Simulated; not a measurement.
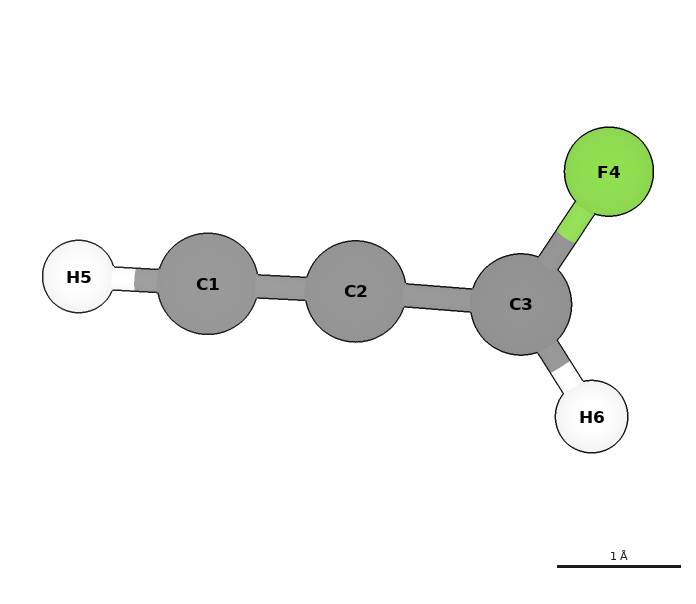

The view is orthographic, and the bar gives the scale. The species is neutral and a spin doublet. Computed geometry: PBE0-D4/def2-TZVP optimisation. No frequency run is at hand to confirm it as a minimum.

Reconstruct the coordinates (Å) as seen: x to the right, y up, z towards the viewer, origin at the mean of the atomic positions.

```xyz
6
C3H2F
C   -1.51   0.06  -0.24
C   -0.31  -0.01  -0.05
C    1.03  -0.11   0.15
F    1.75   0.97   0.46
H   -2.56   0.12  -0.40
H    1.61  -1.02   0.08
```

Time and hardware: the PBE0-D4/def2-TZVP run behind this (6 atoms in its input) took 17 s of wall time on 2 threads of Arm Neoverse V1. The host was shared, so the time is rough. The program was a development build.
